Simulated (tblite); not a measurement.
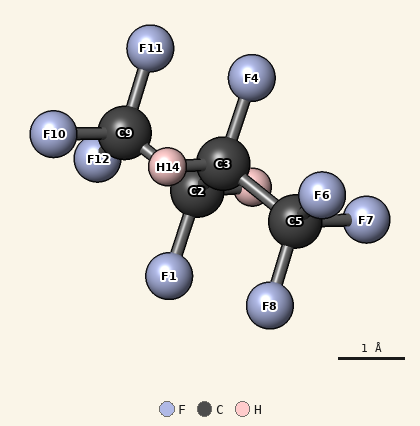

*The starting structure (ball-and-stick view, seen at a tilt; atoms are numbered from 1 in the order of the input).*

Bond lengths as drawn: C–C 1.50 to 1.52 Å, C–F 1.35 to 1.38 Å and C–H 1.08 to 1.09 Å.

# Run report: C4H2F8, geometry relaxation

C4H2F8, computed with GFN2-xTB geometry optimisation, gas phase (tblite 0.8.0).

**Input file**
```
{"job": {"xc": "GFN2-xTB", "basis": "xTB", "kind": "relax"}, "charge": 0, "multiplicity": 1}
F     -0.060300    -1.731500    -0.157900
C     -0.418800    -0.410800    -0.305400
C      0.422100     0.411300     0.661400
F      0.067200     1.735700     0.510900
C      1.883600     0.242000     0.359300
F      2.635700     1.021100     1.157700
F      2.169300     0.585800    -0.929300
F      2.299800    -1.025400     0.542100
C     -1.880700    -0.247300     0.011700
F     -2.173700    -0.584200     1.292400
F     -2.297500     1.027900    -0.177100
F     -2.645400    -1.025300    -0.796200
H     -0.233100    -0.126600    -1.325700
H      0.231200     0.126800     1.695500
```

The first line tells a small driver script what to run in tblite; the rest is the geometry in Å.

Hardware: 1 CPU thread, shared host.

Launch command:
```bash
OMP_NUM_THREADS=1 python <driver script> task.json out
```

**Log**
```
step      E/eV     max force
  0   -1290.74218    1.776
  1   -1290.84567    0.238
  2   -1290.85238    0.218
  3   -1290.86225    0.256
  4   -1290.86681    0.186
  5   -1290.87020    0.128
  6   -1290.87260    0.111
  7   -1290.87488    0.111
  8   -1290.87625    0.099
  9   -1290.87707    0.066
 10   -1290.87777    0.065
 11   -1290.87866    0.082
 12   -1290.87964    0.103
 13   -1290.88045    0.081
 14   -1290.88095    0.052
 15   -1290.88124    0.034
 16   -1290.88124    0.034
 17   -1290.88135    0.029
 18   -1290.88153    0.025
 19   -1290.88166    0.036
 20   -1290.88187    0.033
 21   -1290.88209    0.041
 22   -1290.88239    0.047
 23   -1290.88272    0.049
 24   -1290.88304    0.045
 25   -1290.88334    0.038
 26   -1290.88370    0.047
 27   -1290.88421    0.068
 28   -1290.88480    0.068
 29   -1290.88530    0.049
 30   -1290.88567    0.049
 31   -1290.88606    0.050
 32   -1290.88651    0.056
 33   -1290.88699    0.057
 34   -1290.88742    0.043
 35   -1290.88777    0.045
 36   -1290.88804    0.043
 37   -1290.88821    0.031
 38   -1290.88829    0.023
 39   -1290.88834    0.019
 40   -1290.88837    0.016
 41   -1290.88840    0.013
 42   -1290.88843    0.014
 43   -1290.88845    0.015
 44   -1290.88847    0.011
 45   -1290.88849    0.010
 46   -1290.88850    0.007
 47   -1290.88850    0.007
 48   -1290.88851    0.007
 49   -1290.88851    0.006
 50   -1290.88852    0.003
```

**Trajectory as extended XYZ (Å, eV, eV/Å), 12 frames, from step=0 to step=50**
```
14
Properties=species:S:1:pos:R:3:forces:R:3 step=0 energy=-1290.74218
F    -0.0603   -1.7315   -0.1579   -0.3340   0.3180  -0.1060
C    -0.4188   -0.4108   -0.3054    0.5590  -0.7880   0.4650
C     0.4221    0.4113    0.6614   -0.7630   0.7290   0.0230
F     0.0672    1.7357    0.5109    0.3720  -0.4360   0.1240
C     1.8836    0.2420    0.3593    1.5530   0.1430  -0.4880
F     2.6357    1.0211    1.1577   -0.2370  -0.3280  -0.4000
F     2.1693    0.5858   -0.9293   -0.1220  -0.2990   0.8980
F     2.2998   -1.0254    0.5421   -0.1710   0.6720  -0.1190
C    -1.8807   -0.2473    0.0117   -1.7720  -0.0120   0.1210
F    -2.1737   -0.5842    1.2924    0.1710   0.2480  -0.8380
F    -2.2975    1.0279   -0.1771    0.2370  -0.8800   0.1470
F    -2.6454   -1.0253   -0.7962    0.4630   0.5020   0.6050
H    -0.2331   -0.1266   -1.3257    0.1000   0.1980  -0.7520
H     0.2312    0.1268    1.6955   -0.0540  -0.0670   0.3210
14
Properties=species:S:1:pos:R:3:forces:R:3 step=4 energy=-1290.86681
F    -0.0837   -1.7336   -0.1622   -0.0980   0.0390  -0.0660
C    -0.4163   -0.4219   -0.3093    0.0620   0.0100   0.0500
C     0.4145    0.4209    0.6711   -0.0140  -0.0260  -0.0530
F     0.0899    1.7328    0.5184    0.0600   0.0050   0.0640
C     1.9110    0.2556    0.3557    0.0650  -0.0520   0.0980
F     2.6529    1.0221    1.1474    0.0780   0.0760  -0.0010
F     2.1810    0.5757   -0.9075    0.0500   0.0840  -0.1020
F     2.3041   -1.0028    0.5369    0.0780  -0.0590   0.0660
C    -1.9124   -0.2571    0.0077   -0.0130   0.0320  -0.0240
F    -2.1825   -0.5770    1.2723   -0.0350  -0.0720   0.0780
F    -2.3016    1.0015   -0.1727   -0.0950   0.0970  -0.0670
F    -2.6550   -1.0215   -0.7811   -0.1280  -0.1240  -0.0540
H    -0.2311   -0.1221   -1.3527   -0.0160  -0.0370   0.0660
H     0.2286    0.1268    1.7154    0.0060   0.0250  -0.0540
14
Properties=species:S:1:pos:R:3:forces:R:3 step=9 energy=-1290.87707
F    -0.1097   -1.7341   -0.1747   -0.0060   0.0070   0.0220
C    -0.4239   -0.4175   -0.3078   -0.0090   0.0110  -0.0120
C     0.4241    0.4178    0.6700   -0.0080  -0.0160   0.0010
F     0.1107    1.7344    0.5324    0.0150  -0.0090  -0.0190
C     1.9293    0.2556    0.3607   -0.0310   0.0010  -0.0110
F     2.6723    1.0343    1.1421   -0.0400  -0.0140   0.0060
F     2.1955    0.5827   -0.9056    0.0230  -0.0430  -0.0010
F     2.3266   -1.0011    0.5496    0.0500   0.0370   0.0050
C    -1.9288   -0.2572    0.0031    0.0250   0.0060   0.0130
F    -2.1936   -0.5842    1.2696   -0.0250   0.0380   0.0030
F    -2.3257    0.9999   -0.1849   -0.0570  -0.0320  -0.0060
F    -2.6737   -1.0349   -0.7777    0.0510   0.0170   0.0000
H    -0.2339   -0.1252   -1.3498   -0.0270   0.0440  -0.0130
H     0.2302    0.1290    1.7124    0.0380  -0.0460   0.0110
14
Properties=species:S:1:pos:R:3:forces:R:3 step=13 energy=-1290.88045
F    -0.1213   -1.7304   -0.1755   -0.0010   0.0190  -0.0100
C    -0.4298   -0.4114   -0.3069    0.0230   0.0090   0.0010
C     0.4285    0.4120    0.6679    0.0090  -0.0060   0.0080
F     0.1218    1.7311    0.5340   -0.0060  -0.0120   0.0130
C     1.9334    0.2527    0.3586    0.0370  -0.0060   0.0250
F     2.6653    1.0385    1.1429   -0.0140   0.0680   0.0170
F     2.2058    0.5749   -0.9063    0.0000  -0.0250  -0.0290
F     2.3510   -0.9949    0.5590   -0.0290  -0.0390  -0.0160
C    -1.9338   -0.2529    0.0053   -0.0250  -0.0030  -0.0180
F    -2.2034   -0.5769    1.2707   -0.0010   0.0310   0.0230
F    -2.3526    0.9944   -0.1934    0.0250   0.0380   0.0170
F    -2.6646   -1.0395   -0.7782   -0.0100  -0.0750  -0.0280
H    -0.2438   -0.1142   -1.3485   -0.0190   0.0150  -0.0140
H     0.2427    0.1162    1.7099    0.0100  -0.0140   0.0130
14
Properties=species:S:1:pos:R:3:forces:R:3 step=18 energy=-1290.88153
F    -0.1240   -1.7282   -0.1778    0.0030   0.0050  -0.0200
C    -0.4314   -0.4089   -0.3071    0.0250  -0.0010  -0.0010
C     0.4310    0.4100    0.6684   -0.0200  -0.0050  -0.0010
F     0.1243    1.7291    0.5370   -0.0030   0.0010   0.0220
C     1.9368    0.2520    0.3591   -0.0130  -0.0050   0.0140
F     2.6622    1.0454    1.1428   -0.0010   0.0130  -0.0100
F     2.2088    0.5697   -0.9070    0.0080  -0.0090  -0.0220
F     2.3543   -0.9957    0.5607   -0.0100  -0.0020   0.0120
C    -1.9368   -0.2525    0.0044    0.0180   0.0030   0.0000
F    -2.2062   -0.5716    1.2710   -0.0060   0.0080   0.0200
F    -2.3564    0.9945   -0.1948    0.0090   0.0110  -0.0160
F    -2.6621   -1.0462   -0.7783   -0.0080  -0.0210   0.0010
H    -0.2481   -0.1098   -1.3491   -0.0090   0.0110   0.0000
H     0.2470    0.1117    1.7103    0.0060  -0.0090   0.0030
14
Properties=species:S:1:pos:R:3:forces:R:3 step=22 energy=-1290.88239
F    -0.1199   -1.7270   -0.1891    0.0140  -0.0110   0.0020
C    -0.4300   -0.4081   -0.3080   -0.0150  -0.0020  -0.0130
C     0.4297    0.4090    0.6697    0.0090   0.0050   0.0120
F     0.1212    1.7284    0.5494   -0.0100   0.0030  -0.0050
C     1.9347    0.2517    0.3592   -0.0010   0.0130  -0.0230
F     2.6593    1.0528    1.1357    0.0070  -0.0300   0.0030
F     2.2098    0.5620   -0.9091   -0.0180  -0.0240  -0.0010
F     2.3473   -0.9969    0.5671    0.0230   0.0310   0.0260
C    -1.9346   -0.2530    0.0042   -0.0070  -0.0070   0.0140
F    -2.2067   -0.5643    1.2727    0.0080   0.0210   0.0050
F    -2.3481    0.9956   -0.2024   -0.0250  -0.0330  -0.0230
F    -2.6609   -1.0536   -0.7721    0.0070   0.0350   0.0080
H    -0.2520   -0.1040   -1.3487    0.0080   0.0280  -0.0190
H     0.2495    0.1069    1.7109   -0.0020  -0.0310   0.0130
14
Properties=species:S:1:pos:R:3:forces:R:3 step=27 energy=-1290.88421
F    -0.1066   -1.7234   -0.2124   -0.0160   0.0300  -0.0060
C    -0.4291   -0.4053   -0.3128    0.0390   0.0150   0.0080
C     0.4283    0.4060    0.6747   -0.0190  -0.0200  -0.0080
F     0.1102    1.7247    0.5726    0.0040  -0.0210   0.0020
C     1.9314    0.2529    0.3574    0.0070  -0.0310   0.0530
F     2.6592    1.0610    1.1226    0.0130   0.0440  -0.0200
F     2.2028    0.5378   -0.9163   -0.0060   0.0080  -0.0040
F     2.3453   -0.9908    0.5906    0.0290  -0.0340  -0.0050
C    -1.9317   -0.2541    0.0058    0.0010   0.0260  -0.0290
F    -2.2027   -0.5406    1.2795    0.0110  -0.0020   0.0050
F    -2.3450    0.9896   -0.2260   -0.0370   0.0490   0.0060
F    -2.6602   -1.0612   -0.7583   -0.0270  -0.0620  -0.0040
H    -0.2566   -0.0824   -1.3504    0.0040  -0.0030   0.0230
H     0.2542    0.0853    1.7126   -0.0040  -0.0010  -0.0210
14
Properties=species:S:1:pos:R:3:forces:R:3 step=31 energy=-1290.88606
F    -0.0956   -1.7136   -0.2398   -0.0440  -0.0230  -0.0040
C    -0.4271   -0.3977   -0.3179   -0.0320   0.0050  -0.0210
C     0.4275    0.3985    0.6804    0.0130  -0.0040   0.0210
F     0.0991    1.7153    0.5989    0.0410   0.0110   0.0110
C     1.9317    0.2488    0.3626   -0.0020   0.0090  -0.0290
F     2.6616    1.0788    1.1022   -0.0190  -0.0010  -0.0160
F     2.1914    0.5098   -0.9201    0.0190  -0.0070   0.0150
F     2.3523   -0.9891    0.6171    0.0180   0.0220  -0.0010
C    -1.9319   -0.2502    0.0014   -0.0040  -0.0040   0.0110
F    -2.1936   -0.5118    1.2834   -0.0060   0.0010  -0.0140
F    -2.3523    0.9885   -0.2516   -0.0170  -0.0320  -0.0030
F    -2.6620   -1.0796   -0.7397    0.0330   0.0160   0.0260
H    -0.2585   -0.0571   -1.3486    0.0250   0.0120  -0.0340
H     0.2569    0.0589    1.7111   -0.0270  -0.0040   0.0370
14
Properties=species:S:1:pos:R:3:forces:R:3 step=36 energy=-1290.88804
F    -0.1033   -1.7064   -0.2705   -0.0200   0.0070  -0.0110
C    -0.4286   -0.3868   -0.3271    0.0250   0.0000   0.0210
C     0.4281    0.3872    0.6902   -0.0040   0.0020  -0.0220
F     0.1038    1.7068    0.6308    0.0170   0.0020   0.0120
C     1.9324    0.2449    0.3645   -0.0020  -0.0050   0.0170
F     2.6585    1.0999    1.0779   -0.0130   0.0080   0.0160
F     2.1846    0.4790   -0.9243   -0.0030  -0.0020  -0.0180
F     2.3688   -0.9817    0.6447    0.0040  -0.0020   0.0020
C    -1.9324   -0.2456   -0.0015    0.0030   0.0020  -0.0030
F    -2.1846   -0.4819    1.2870    0.0010   0.0000   0.0190
F    -2.3700    0.9807   -0.2795   -0.0050   0.0150  -0.0050
F    -2.6567   -1.0997   -0.7166   -0.0050  -0.0240  -0.0250
H    -0.2523   -0.0285   -1.3527   -0.0140  -0.0090   0.0340
H     0.2511    0.0313    1.7166    0.0160   0.0070  -0.0390
14
Properties=species:S:1:pos:R:3:forces:R:3 step=40 energy=-1290.88837
F    -0.1077   -1.7060   -0.2748    0.0040  -0.0010   0.0070
C    -0.4288   -0.3855   -0.3265   -0.0130   0.0010  -0.0040
C     0.4290    0.3863    0.6895    0.0040   0.0000   0.0020
F     0.1077    1.7068    0.6358    0.0020   0.0020  -0.0060
C     1.9329    0.2443    0.3648    0.0040   0.0000  -0.0070
F     2.6556    1.1033    1.0771   -0.0050   0.0000   0.0020
F     2.1840    0.4752   -0.9255    0.0050  -0.0010   0.0070
F     2.3717   -0.9806    0.6479    0.0040   0.0010   0.0030
C    -1.9329   -0.2451   -0.0017   -0.0050   0.0000   0.0020
F    -2.1838   -0.4785    1.2882   -0.0080   0.0010  -0.0070
F    -2.3728    0.9800   -0.2829   -0.0030  -0.0060   0.0000
F    -2.6547   -1.1036   -0.7158    0.0080   0.0060   0.0040
H    -0.2529   -0.0260   -1.3503   -0.0100   0.0060  -0.0080
H     0.2521    0.0287    1.7138    0.0120  -0.0080   0.0070
14
Properties=species:S:1:pos:R:3:forces:R:3 step=45 energy=-1290.88849
F    -0.1083   -1.7044   -0.2769    0.0000   0.0020  -0.0030
C    -0.4302   -0.3839   -0.3270    0.0060   0.0000   0.0030
C     0.4299    0.3849    0.6895    0.0000  -0.0020  -0.0020
F     0.1095    1.7058    0.6382   -0.0010  -0.0030   0.0040
C     1.9337    0.2437    0.3646    0.0010   0.0000   0.0030
F     2.6532    1.1060    1.0761    0.0050   0.0010  -0.0010
F     2.1856    0.4716   -0.9256    0.0090   0.0010  -0.0030
F     2.3746   -0.9795    0.6520    0.0020   0.0000  -0.0010
C    -1.9340   -0.2444   -0.0016   -0.0010   0.0000   0.0000
F    -2.1858   -0.4748    1.2882   -0.0050  -0.0010   0.0050
F    -2.3759    0.9789   -0.2866   -0.0030   0.0040  -0.0010
F    -2.6529   -1.1061   -0.7142   -0.0070  -0.0040  -0.0030
H    -0.2570   -0.0220   -1.3508   -0.0010  -0.0030   0.0020
H     0.2568    0.0238    1.7136   -0.0030   0.0040  -0.0020
14
Properties=species:S:1:pos:R:3:forces:R:3 step=50 energy=-1290.88852
F    -0.1085   -1.7044   -0.2770   -0.0010  -0.0010   0.0000
C    -0.4306   -0.3839   -0.3265   -0.0030  -0.0010  -0.0010
C     0.4304    0.3848    0.6891    0.0000   0.0010   0.0000
F     0.1096    1.7056    0.6386    0.0000   0.0010   0.0000
C     1.9347    0.2438    0.3644    0.0010   0.0010  -0.0010
F     2.6538    1.1062    1.0763    0.0010  -0.0010   0.0000
F     2.1882    0.4719   -0.9256   -0.0010   0.0000   0.0020
F     2.3755   -0.9794    0.6519    0.0000   0.0010   0.0000
C    -1.9349   -0.2445   -0.0013   -0.0010  -0.0010   0.0000
F    -2.1878   -0.4750    1.2883    0.0000   0.0010  -0.0030
F    -2.3768    0.9789   -0.2867    0.0010  -0.0020   0.0010
F    -2.6536   -1.1062   -0.7147    0.0000   0.0020   0.0020
H    -0.2581   -0.0225   -1.3506    0.0000   0.0010   0.0000
H     0.2572    0.0243    1.7133    0.0010  -0.0010   0.0000
```

**Results in brief**

| quantity | value |
| --- | --- |
| outcome | converged |
| total energy | −1290.8885 eV |
| peak memory | 0.2 GiB |

Cost: the GFN2-xTB geometry optimisation behind this (14 atoms in its input) took 0.31 s (wall time) on one thread of Arm Neoverse V1. The machine was shared, so the time is rough.
